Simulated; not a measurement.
# Au/LiH/Au: the effect of an inserted layer, part 2 of 6

The clean Au/LiH/Au junction against two with a changed interface. Both electrodes are Au fcc(111); the barrier is LiH rock salt(111) (Li and Li faces). In the first transport cell, after relaxation, the nearest pair of electrode and barrier is Au–Li at 2.46 Å, along the normal, at the lower face and Au–Li at 2.46 Å, along the normal, at the upper one. Added layers are forced onto the same net, whatever their own spacing. All share a net of side 2.942 Å, which strains the lower electrode by +0.0 % and the barrier by +3.8 %, against typed lattice constants near PBE's. The first steps treat the bulk electrodes alone.

PBE DFT, plane waves, PAW files (the session's first sound run).

So far: The starting structure; Layer spacing of the electrode.

## Step 3: Relaxation, 17 atoms, spin none

System of this step: Au/LiH/Au. The cell holds 17 atoms: 8 Au, 5 Li and 4 H. Its edges and angles: a = 2.942 Å, b = 2.942 Å, c = 44.806 Å, α = 90.0°, β = 90.0°, γ = 120.0°. Vacuum lies along c.

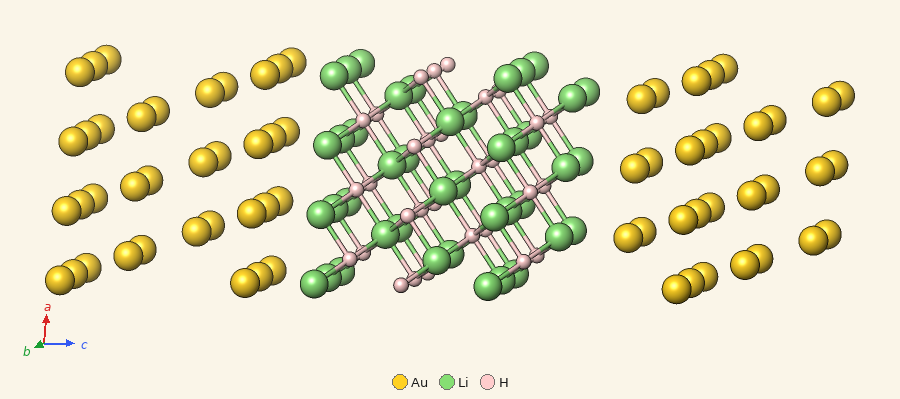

The cell of this step (gold yellow, lithium green, hydrogen pink). Bonds to atoms that aren't drawn are left out. 3×2×1 cells are drawn. Some periodic images of atoms are drawn too.

The starting distances are typed guesses, too rough for a quantity that is exponential in distance. A short slab in vacuum serves: only the barrier and the layers next to it are taken over, and later cells can add or drop layers in the barrier's middle. The dipole correction removes the field that unlike faces would set up across the vacuum.

Contents of input.yaml:

```yaml
crystal:
  lattice:
    - [2.942, 0.0, 0.0]
    - [-1.471, 2.5478467379, 0.0]
    - [0.0, 0.0, 44.8063831749]
  atoms:
    - { symbol: Au, position: [0.0, 0.0, 0.1785459891] }
    - { symbol: Au, position: [0.33333333, 0.66666667, 0.2321438891] }
    - { symbol: Au, position: [0.66666667, 0.33333333, 0.2857417891] }
    - { symbol: Au, position: [0.0, 0.0, 0.3393396891] }
    - { symbol: Li, position: [0.0, 0.0, 0.3993757779] }
    - { symbol: H, position: [0.33333333, 0.66666667, 0.4245318334] }
    - { symbol: Li, position: [0.66666667, 0.33333333, 0.4496878889] }
    - { symbol: H, position: [0.0, 0.0, 0.4748439445] }
    - { symbol: Li, position: [0.33333333, 0.66666667, 0.5] }
    - { symbol: H, position: [0.66666667, 0.33333333, 0.5251560555] }
    - { symbol: Li, position: [0.0, 0.0, 0.5503121111] }
    - { symbol: H, position: [0.33333333, 0.66666667, 0.5754681666] }
    - { symbol: Li, position: [0.66666667, 0.33333333, 0.6006242221] }
    - { symbol: Au, position: [0.66666667, 0.33333333, 0.6606603109] }
    - { symbol: Au, position: [0.0, 0.0, 0.7142582109] }
    - { symbol: Au, position: [0.33333333, 0.66666667, 0.7678561109] }
    - { symbol: Au, position: [0.66666667, 0.33333333, 0.8214540109] }
kpoints:
  mp_grid: { grid: [12, 12, 1] }
scf:
  occupations: { method: fermi_dirac, width: 0.1 }
  max_iter: 150
hamiltonian:
  xc: pbe
efield:
  axis: 3
  dipole_correction: true
relax:
  f_tol: 0.04
  max_steps: 60
output:
  forces: true
```

The run is started by

```bash
$ dft run input.yaml --threads 4 --pin off --max-ram 10240MiB --backend cpu --events-out ev --progress --plain --runs-dir out
```

Numbers of over 12 decimals in the logs are rounded to 6 here.

Log:

```text
[...]
Crystal: 17 atoms, lattice volume = 335.858 Å³
Basis set: ecut = 420 eV, 6461 PW (Γ), exchange–correlation on 40×40×600 points (8 copies of the dense FFT grid, shifted against one another)
Bands: 103, of which v1, the nominal top of the filled ones, is band 86 counted from 1 (85 counted from 0)
Symmetry: 6 space group operations
k-points: 19 of 144 (time reversal used)
[...]
SCF iter   1: F=—  HF=-106284.381181 eV  |F-HF|=—  |Δ(HF+E_count)|=         —  Δρ=2.78e-3  dr2=1.80e0  ethr=1.77e-3  p=0.000 e·Å  D=2.26e-13 V/Å  ΔV_dip=-0.00 eV  dr2_dipole=4.40e-6  V_vac-E_F(+/−)=4.69/4.69 eV  ⟨swp⟩=7.8  Hψ=8055  notcnv=0  defer=64
efield: sawtooth ramp at fractional position 0.9500 (placed from the atoms, in the widest stretch of the axis that holds none; the zero of the levels goes with the place), width 0.1000; the density the first Hamiltonian is built on has a dipole p = 0.000 e·Å; the dipole correction subtracts the counter field D = 2.26e-13 V/Å, which shifts the + side's vacuum level by -0.00 eV against the − side's; the planar-averaged density in the ramp window peaks in size at 1.5e-4 e/Å³
[...]
SCF iter   2: F=—  HF=-106284.359961 eV  |F-HF|=—  |Δ(HF+E_count)|=   2.12e-2  Δρ=2.42e-3  dr2=1.32e0  ethr=1.05e-3  p=0.000 e·Å  D=2.38e-5 V/Å  ΔV_dip=-0.00 eV  dr2_dipole=1.75e-5  V_vac-E_F(+/−)=5.20/5.20 eV  ⟨swp⟩=2.7  Hψ=2464  notcnv=0  defer=98
[...]
SCF iter   8: F=-106284.315994 eV  HF=-106284.315995 eV  |F-HF|=1.04e-6  |Δ(HF+E_count)|=   1.94e-6  Δρ=1.21e-5  dr2=1.20e-6  ethr=2.34e-8  p=-0.000 e·Å  D=-2.40e-6 V/Å  ΔV_dip=0.00 eV  dr2_dipole=9.30e-11  V_vac-E_F(+/−)=5.17/5.17 eV  ⟨swp⟩=4.4  Hψ=5743  notcnv=0
SCF 1 converged in 8 iterations: F = -106284.315994 eV  dr2 = 1.20e-6
[...]
relax step   1: F+E_penalty+E_count = -106284.31599415 eV  Δ(F+E_penalty+E_count) = +0.000e0 eV  max|allowed force component| = 6.001e-1 eV/Å  Δτ_max = 0.0000 Å  (8 SCF iters, dr2 threshold 4.00e-5 eV, accepted)
[...]
SCF iter   1: F=—  HF=-106284.450829 eV  |F-HF|=—  |Δ(HF+E_count)|=         —  Δρ=8.17e-3  dr2=8.60e-1  ethr=4.47e-4  p=-0.000 e·Å  D=-2.40e-6 V/Å  ΔV_dip=0.00 eV  dr2_dipole=2.10e-9  V_vac-E_F(+/−)=5.26/5.26 eV  ⟨swp⟩=1.1  Hψ=7455  notcnv=0  defer=98
efield: sawtooth ramp at fractional position 0.9500 (handed on by an earlier solve), width 0.1000; the density the first Hamiltonian is built on has a dipole p = -0.000 e·Å; the dipole correction subtracts the counter field D = -2.40e-6 V/Å, which shifts the + side's vacuum level by +0.00 eV against the − side's; the planar-averaged density in the ramp window peaks in size at 1.6e-5 e/Å³
eigensolver tolerance schedule calibrated: the retry pair's looser diagonalisation under-reported the residual by θ = 0.11 (0.13/decade); ethr = c·dr2/N_el runs at the constant in force after the calibration composes with the one it found (an armed cap, an earlier calibration), c = 5.8e-2
[...]
SCF iter   2: F=—  HF=-106284.361734 eV  |F-HF|=—  |Δ(HF+E_count)|=   8.91e-2  Δρ=3.17e-3  dr2=6.77e-2  ethr=2.89e-4  p=0.000 e·Å  D=1.12e-5 V/Å  ΔV_dip=-0.00 eV  dr2_dipole=2.02e-6  V_vac-E_F(+/−)=5.24/5.24 eV  ⟨swp⟩=2.5  Hψ=2953  notcnv=0  defer=98
[...]
SCF iter   6: F=-106284.348969 eV  HF=-106284.348977 eV  |F-HF|=8.05e-6  |Δ(HF+E_count)|=   1.10e-5  Δρ=2.93e-5  dr2=1.03e-5  ethr=7.58e-9  p=-0.000 e·Å  D=-1.24e-7 V/Å  ΔV_dip=0.00 eV  dr2_dipole=5.97e-10  V_vac-E_F(+/−)=5.22/5.22 eV  ⟨swp⟩=3.1  Hψ=7259  notcnv=0
SCF 2 converged in 6 iterations: F = -106284.348969 eV  dr2 = 1.03e-5
[...]
relax step   2: F+E_penalty+E_count = -106284.34896858 eV  Δ(F+E_penalty+E_count) = -3.297e-2 eV  max|allowed force component| = 6.950e-1 eV/Å  Δτ_max = 0.1915 Å  (6 SCF iters, dr2 threshold 2.25e-5 eV, accepted)
SCF iter   1: F=—  HF=-106284.460878 eV  |F-HF|=—  |Δ(HF+E_count)|=         —  Δρ=3.04e-3  dr2=1.81e-1  ethr=8.14e-4  p=-0.000 e·Å  D=-1.25e-7 V/Å  ΔV_dip=0.00 eV  dr2_dipole=1.24e-8  V_vac-E_F(+/−)=5.18/5.18 eV  ⟨swp⟩=4.1  Hψ=4316  notcnv=0  defer=86
[...]
SCF iter   5: F=-106284.448213 eV  HF=-106284.448234 eV  |F-HF|=2.04e-5  |Δ(HF+E_count)|=   6.90e-6  Δρ=4.89e-5  dr2=2.62e-5  ethr=1.77e-8  p=0.000 e·Å  D=2.61e-6 V/Å  ΔV_dip=-0.00 eV  dr2_dipole=1.18e-11  V_vac-E_F(+/−)=5.20/5.20 eV  ⟨swp⟩=3.1  Hψ=7479  notcnv=0
SCF 3 converged in 5 iterations: F = -106284.448213 eV  dr2 = 2.62e-5
relax step   3: F+E_penalty+E_count = -106284.44821321 eV  Δ(F+E_penalty+E_count) = -9.924e-2 eV  max|allowed force component| = 9.761e-2 eV/Å  Δτ_max = 0.0751 Å  (5 SCF iters, dr2 threshold 3.02e-5 eV, accepted)
SCF iter   1: F=—  HF=-106284.455327 eV  |F-HF|=—  |Δ(HF+E_count)|=         —  Δρ=1.04e-3  dr2=1.13e-2  ethr=1.39e-4  p=0.000 e·Å  D=2.60e-6 V/Å  ΔV_dip=-0.00 eV  dr2_dipole=1.70e-8  V_vac-E_F(+/−)=5.19/5.19 eV  ⟨swp⟩=3.3  Hψ=3679  notcnv=0  defer=98
[...]
SCF iter   6: F=-106284.453979 eV  HF=-106284.453979 eV  |F-HF|=1.78e-8  |Δ(HF+E_count)|=   1.55e-7  Δρ=2.39e-6  dr2=4.74e-8  ethr=5.85e-11  p=0.000 e·Å  D=7.71e-7 V/Å  ΔV_dip=-0.00 eV  dr2_dipole=6.55e-13  V_vac-E_F(+/−)=5.20/5.20 eV  ⟨swp⟩=4.8  Hψ=6570  notcnv=0
SCF 4 converged in 6 iterations: F = -106284.453979 eV  dr2 = 4.74e-8
relax step   4: F+E_penalty+E_count = -106284.45397869 eV  Δ(F+E_penalty+E_count) = -5.765e-3 eV  max|allowed force component| = 1.436e-2 eV/Å  Δτ_max = 0.0311 Å  (6 SCF iters, accepted)
SCF converged after 6 iterations
Free energy (F): -106284.453979 eV
[...]
Internal energy: -106284.323812 eV  (E = F + TS)
E sigma→0 (E₀):  -106284.388895 eV
Entropy (-TS):   -0.130167 eV (-7.657 meV/atom)
Fermi energy:    7.340083 eV
Dipole field:    D = -0.000000 V/Å  (p = -0.000000 e·Å, saw-weighted, corrected)
Work function:   Φ+ = 5.1967 eV   Φ− = 5.1968 eV
Levels:          The Fermi level and band energies are counted from a zero that moves with the ramp; work functions are not
[...]
--- Forces (eV/Å), atoms counted from 1 ---
  atom   1  Au     0.00000000     0.00000000    -0.00162983
  atom   2  Au     0.00000000     0.00000000    -0.00824083
  atom   3  Au     0.00000000     0.00000000     0.01055555
  atom   4  Au     0.00000000     0.00000000    -0.01435992
  atom   5  Li     0.00000000     0.00000000     0.00283251
  atom   6  H      0.00000000     0.00000000    -0.00063245
  atom   7  Li    -0.00000000     0.00000000     0.01052199
  atom   8  H      0.00000000     0.00000000     0.00242028
  atom   9  Li    -0.00000000     0.00000000     0.00000230
  atom  10  H      0.00000000     0.00000000    -0.00242920
  atom  11  Li    -0.00000000     0.00000000    -0.01051161
  atom  12  H      0.00000000     0.00000000     0.00062618
  atom  13  Li     0.00000000     0.00000000    -0.00288900
  atom  14  Au     0.00000000     0.00000000     0.01430403
  atom  15  Au     0.00000000     0.00000000    -0.01055480
  atom  16  Au     0.00000000     0.00000000     0.00824085
  atom  17  Au     0.00000000     0.00000000     0.00174193
  max |Σ_I F_I| component: 2.04e-6 eV/Å
--- Relaxed structure (4 steps of the walk, 4 accepted, 0 SCFs on fresh bases) ---
  F+E_penalty+E_count = -106284.45397869 eV   max|allowed force component| = 1.436e-2 eV/Å
  atoms:
    - { symbol: Au, position: [-1.0180246086292679e-17, -6.530723672745074e-18, 0.179630] }
    - { symbol: Au, position: [0.333333, 0.666667, 0.233910] }
    - { symbol: Au, position: [0.666667, 0.333333, 0.287043] }
[...]
- { symbol: Li, position: [-1.0180246086292679e-17, -6.530723672745074e-18, 0.397318] }
    - { symbol: H, position: [0.333333, 0.666667, 0.422350] }
    - { symbol: Li, position: [0.666667, 0.333333, 0.448688] }
    - { symbol: H, position: [-1.0180246086292679e-17, -6.530723672745074e-18, 0.474166] }
    - { symbol: Li, position: [0.333333, 0.666667, 0.500000] }
    - { symbol: H, position: [0.666667, 0.333333, 0.525835] }
[...]
- { symbol: H, position: [0.333333, 0.666667, 0.577650] }
    - { symbol: Li, position: [0.666667, 0.333333, 0.602683] }
    - { symbol: Au, position: [0.666667, 0.333333, 0.657690] }
[...]
- { symbol: Au, position: [0.333333, 0.666667, 0.766089] }
    - { symbol: Au, position: [0.666667, 0.333333, 0.820368] }
```

The job ended after 40 s (4 threads of Arm Neoverse V2, shared host; peak memory 1.2 GiB; 2.6 min of CPU time).

Relaxation path:

| step | energy less that of the first step (eV) | largest force component (eV/Å) |
| --- | --- | --- |
| 1 | 0.0000 | 0.6001 |
| 2 | -0.0330 | 0.6950 |
| 3 | -0.1322 | 0.0976 |
| 4 | -0.1380 | 0.0144 |

Forces are held to the 6 operations that the run works with; a distortion that breaks them can't arise in this run.

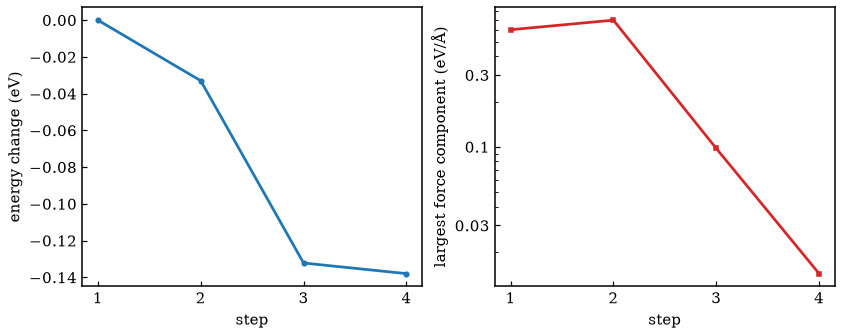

Energy and largest force along the relaxation.

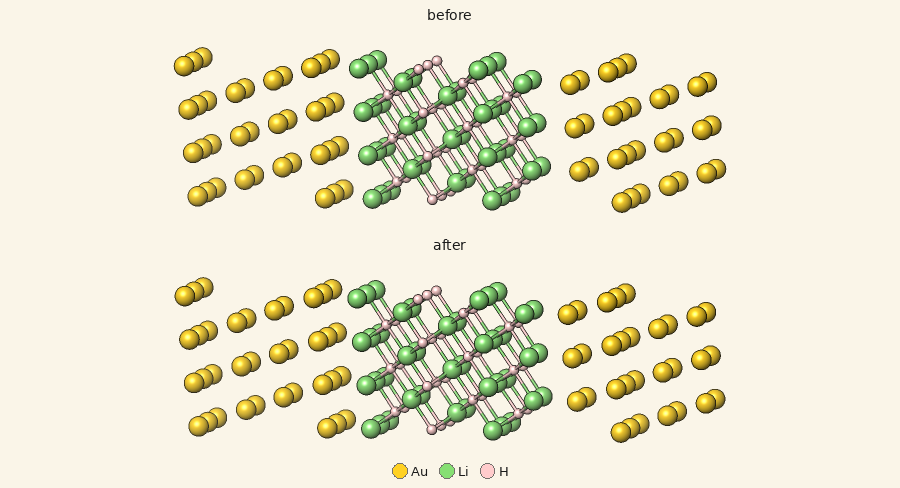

Before and after, at one scale. Bonds to atoms that aren't drawn are left out.

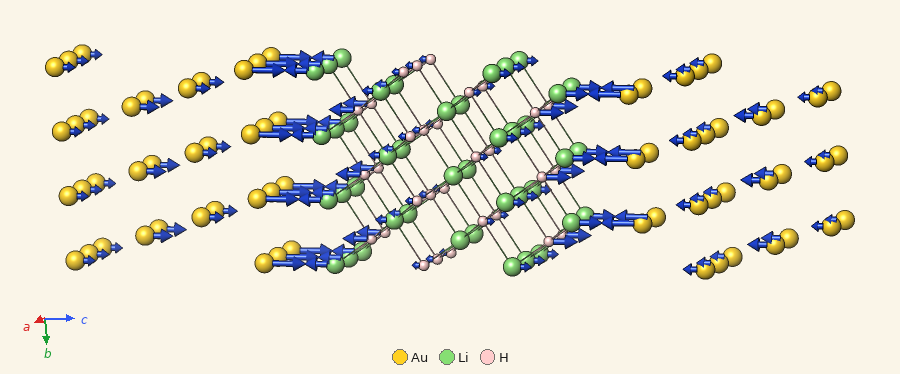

Displacements in the relaxation, exaggerated; the longest in the cell stands for 0.13 Å. Bonds to atoms that aren't drawn are left out. 2×3×1 cells are drawn. Some periodic images of atoms are drawn too.

The atoms that moved most (Å):

| atom | dx | dy | dz | length |
| --- | --- | --- | --- | --- |
| Au4 | 0.000 | 0.000 | 0.133 | 0.133 |
| Au14 | 0.000 | 0.000 | -0.133 | 0.133 |
| H12 | 0.000 | 0.000 | 0.098 | 0.098 |
| H6 | 0.000 | 0.000 | -0.098 | 0.098 |
| Li13 | 0.000 | 0.000 | 0.092 | 0.092 |
| Li5 | 0.000 | 0.000 | -0.092 | 0.092 |
| Au16 | 0.000 | 0.000 | -0.079 | 0.079 |
| Au2 | 0.000 | 0.000 | 0.079 | 0.079 |

Numbers from this step:

| Property | Result |
| --- | --- |
| free energy | -106284.4540 eV |
| Fermi energy | 7.340 eV |
| work function, upper face | 5.197 eV |
| work function, lower face | 5.197 eV |
| dipole moment | -1.28e-7 e·Å |
| dipole field | -6.90e-8 V/Å |

The largest force component on a free atom ends at 0.014 eV/Å. The work functions of the outer faces are 5.20 and 5.20 eV.

(Continued in part 3 of 6.)

[Logs are printed without paths, hosts, clocks, repeated set-up lines and the standing remarks that a program may print on its own settings, such as how far it seeks lower states.]

[Hosts, paths, dates, database ids (printed as entryN), source tags and the programs' standing remarks are cut or masked in the printed files.]
